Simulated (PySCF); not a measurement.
**NMR shielding calculation, with input and output: C₅H₁₁NO**

- system: C₅H₁₁NO
- method: GIAO PBE/pcSseg-1 NMR shielding, non-relativistic, gas phase (PySCF 2.14.0)

The geometry comes from this level: PBE0-D3(BJ)/def2-SVP. Figures and captions count atoms from 1; the log counts them from 0 in places.

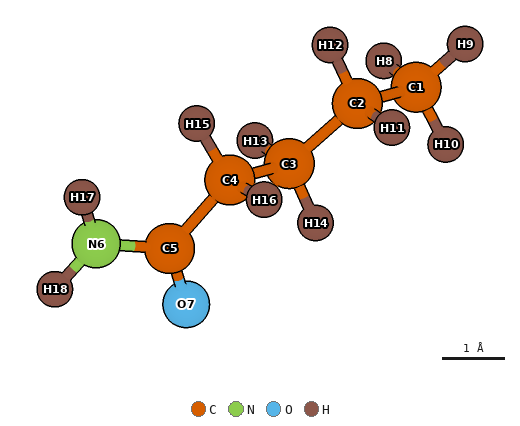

Fig. 1: The input geometry (ball-and-stick view, seen at a tilt; atoms are numbered from 1 in the order of the input). Bond lengths as drawn: C–C 1.52 Å, C–H 1.10 to 1.11 Å, C–N 1.36 Å, C–O 1.21 Å and H–N 1.01 Å.

Input file
```
{"job": {"xc": "PBE", "basis": "pcSseg-1", "scf": {"conv": 1e-07}, "kind": "nmr", "pop": false}, "charge": 0, "multiplicity": 1}
C     -2.852417     0.498418     0.022496
C     -1.567540    -0.154272     0.506541
C     -0.356405     0.218778    -0.335349
C      0.932518    -0.434365     0.132345
C      2.151355     0.096386    -0.603746
N      3.195437    -0.770332    -0.692234
O      2.200703     1.220310    -1.058966
H     -3.086154     0.199951    -1.012131
H     -3.712379     0.222184     0.651107
H     -2.768262     1.596843     0.034146
H     -1.379478     0.130021     1.557639
H     -1.689405    -1.252639     0.512794
H     -0.539088    -0.050977    -1.390413
H     -0.205865     1.310379    -0.332544
H      0.876093    -1.533239     0.047079
H      1.092016    -0.219728     1.205399
H      3.155732    -1.706526    -0.318497
H      4.045749    -0.450285    -1.136503
```

The first line tells a small driver script what to run in PySCF; the rest is the geometry in Å.

Launch command:
```bash
OMP_NUM_THREADS=1 python <driver script> task.json out
```

The program's output
```
final grid: 137336 points
cycle   1  E = -326.4827053528  dE =  6.635e-01  |g| = 1.025e+00  |ddm| = 3.649e+00
cycle   2  E = -324.3002306986  dE =  2.182e+00  |g| = 3.008e+00  |ddm| = 5.236e+00
cycle   3  E = -326.5994827022  dE = -2.299e+00  |g| = 6.721e-01  |ddm| = 4.998e+00
cycle   4  E = -326.6992091768  dE = -9.973e-02  |g| = 2.277e-01  |ddm| = 7.089e-01
cycle   5  E = -326.7080929196  dE = -8.884e-03  |g| = 7.913e-02  |ddm| = 1.617e-01
cycle   6  E = -326.7092781406  dE = -1.185e-03  |g| = 3.006e-02  |ddm| = 8.455e-02
cycle   7  E = -326.7095084421  dE = -2.303e-04  |g| = 5.519e-03  |ddm| = 3.162e-02
cycle   8  E = -326.7095140093  dE = -5.567e-06  |g| = 1.910e-03  |ddm| = 6.048e-03
cycle   9  E = -326.7095148341  dE = -8.248e-07  |g| = 5.106e-04  |ddm| = 1.836e-03
cycle  10  E = -326.7095148893  dE = -5.522e-08  |g| = 1.607e-04  |ddm| = 6.459e-04
converged SCF energy = -326.7095148893

GIAO shielding tensors (ppm)
atom      isotropic    diamagn.    paramagn.     s11        s22        s33       span
  0 C      163.057     244.246     -81.189    151.045    155.897    182.230     31.185
  1 C      151.579     247.394     -95.815    140.274    149.092    165.371     25.097
  2 C      148.189     249.248    -101.059    131.441    146.155    166.972     35.531
  3 C      142.169     252.205    -110.036    118.951    136.976    170.580     51.630
  4 C       13.308     248.116    -234.808    -74.427     25.626     88.723    163.150
  5 N      146.310     320.144    -173.835     56.022    138.218    244.688    188.665
  6 O      -81.627     403.995    -485.623   -383.064   -196.594    334.776    717.840
  7 H       30.282      28.675       1.607     26.534     28.495     35.818      9.283
  8 H       29.993      26.662       3.330     25.633     27.416     36.929     11.296
  9 H       30.191      28.758       1.433     26.305     28.495     35.772      9.466
 10 H       30.049      31.812      -1.763     25.556     30.022     34.569      9.013
 11 H       29.970      31.686      -1.716     24.962     30.281     34.666      9.704
 12 H       30.159      33.332      -3.174     26.009     30.733     33.733      7.724
 13 H       29.263      33.306      -4.043     24.332     30.062     33.396      9.065
 14 H       29.507      34.156      -4.648     25.137     30.058     33.326      8.188
 15 H       29.225      32.430      -3.205     25.454     29.522     32.698      7.244
 16 H       26.705      31.978      -5.273     22.162     25.775     32.178     10.016
 17 H       27.088      28.086      -0.998     22.237     23.718     35.308     13.071
```

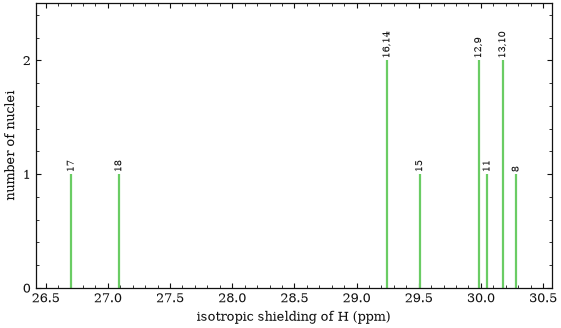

Fig. 2: Isotropic shieldings of the hydrogen nuclei in this fixed geometry, labelled by atom number; shielding grows to the right, so chemical shift grows to the left. The least shielded is H17 (26.7 ppm), the most shielded H8 (30.3 ppm).

Summary

```json
{"quantity": "outcome", "value": "converged"}
{"quantity": "total energy", "value": "−326.709515 hartree"}
{"quantity": "HOMO", "value": "−5.60 eV"}
{"quantity": "LUMO", "value": "−0.20 eV"}
{"quantity": "dipole moment", "value": "3.54 D"}
{"quantity": "isotropic shielding, C", "value": "13.3 to 163.1 ppm"}
{"quantity": "isotropic shielding, N", "value": "146.3 ppm"}
{"quantity": "isotropic shielding, O", "value": "−81.6 ppm"}
{"quantity": "isotropic shielding, H", "value": "26.7 to 30.3 ppm"}
{"quantity": "hardware", "value": "1 CPU thread, shared host"}
{"quantity": "wall time", "value": "30 s"}
{"quantity": "peak memory", "value": "0.86 GiB"}
```

Hardware used: one thread of Intel Xeon at 2.6 GHz. The machine was shared with other jobs.
